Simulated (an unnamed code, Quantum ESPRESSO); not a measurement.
# 2H-WSSe, 1 layer against a metal electrode: the electrode's level over the Fermi level at a withheld member of a series

Method. Quantum ESPRESSO 7.5, PBE, GBRV ultrasoft. The slab is relaxed neutral under PBE-D3(BJ), then held. ESM with bc3: vacuum below and a metal electrode about 6 Å above the top atoms. Fermi-Dirac smearing of 0.004 Ry and a dense mesh. Charges are set per cell from the starting area. The series steps the charge of the slab (positive: electrons removed).

| charge of the slab | electrode's level over the Fermi level (eV) |
| --- | --- |
| 1 ×10¹³ e/cm² | 6.661 |
| 2 ×10¹³ e/cm² | 7.656 |
| 3 ×10¹³ e/cm² | 8.636 |
| 4.5 ×10¹³ e/cm² | 10.093 |
| 6 ×10¹³ e/cm² | 11.546 |
| 7 ×10¹³ e/cm² | 12.513 |

**Question.** What is the electrode's level over the Fermi level at 8 ×10¹³ e/cm²?

By hand: The rows at 6 ×10¹³ e/cm² and 7 ×10¹³ e/cm² give a slope of (12.513 − (11.546))/(7 − (6)) = 0.967, so a straight line gives 13.480 eV. A parabola through these and the row at 4.5 ×10¹³ e/cm² gives 13.479 eV.

**The withheld run.** 13.481 eV. The line misses by −0.001 and the parabola by −0.002 eV. Both misses are under 5 % of the step from the nearer row.

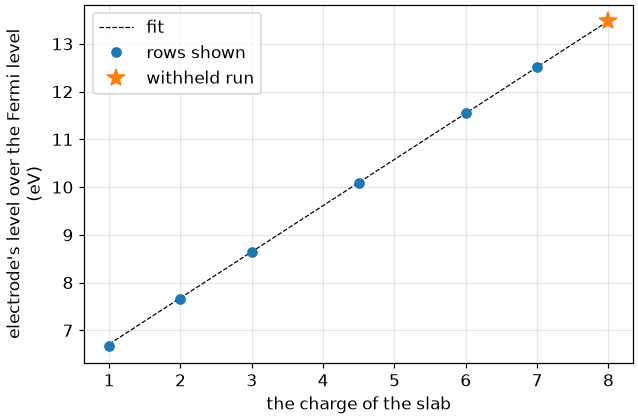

The rows shown, the fit and the withheld run.

Caveats: Vacuum fills the gap; ions don't answer the charge; added electrons can spill towards the electrode at the most negative charges. Charges count on the starting cell, which the relaxation changed by some per cent. Members without a usable value, or on the other side of zero field or charge, are not listed.

Wall times in the study that this comes from, which may hold more runs than are used here (Quantum ESPRESSO's pw.x, SCF, PBE, WSeS, 3 atoms, k-mesh 24×24×1, cutoff 40 Ry): 10 runs, 47 to 70 s each, on 4 MPI ranks of Intel Xeon at 2.60GHz (Ice Lake), shared host.
